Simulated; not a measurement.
# Where in k electrons pass: Σ9(114) grain boundary in bcc Ta

Electrons pass Σ9(114) grain boundary in bcc Ta along the stacking direction (LDA). Each point is one wave vector in the plane, which is kept on the way through; one spin is counted, at the Fermi level. The mesh has 16 × 16 points. Spin–orbit coupling is left out.

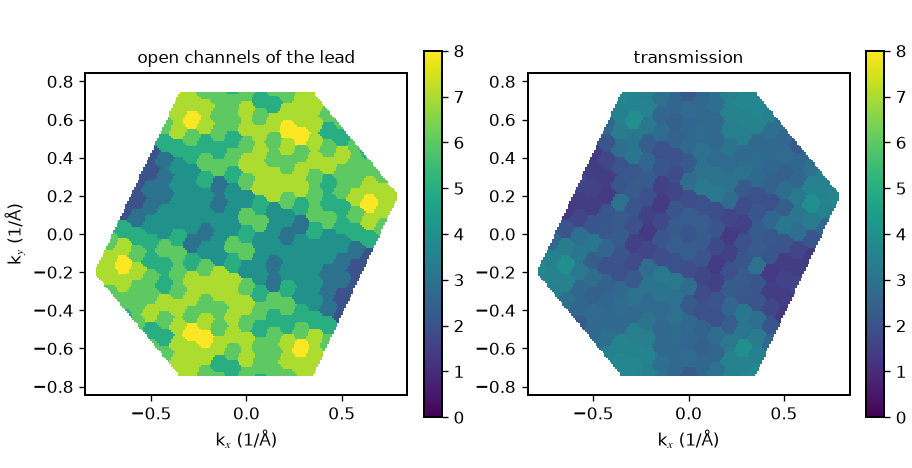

Averaged over the zone the lead offers 5.49 channels a cell and 2.6 pass, 47 %.

Values given without a source come from calculations.

Run time: 24 min on 4 threads of Arm Neoverse V1, shared host (SCF and transmission, LDA, Ta, 55 atoms, k-mesh 6×6×1, cutoff 420 eV).
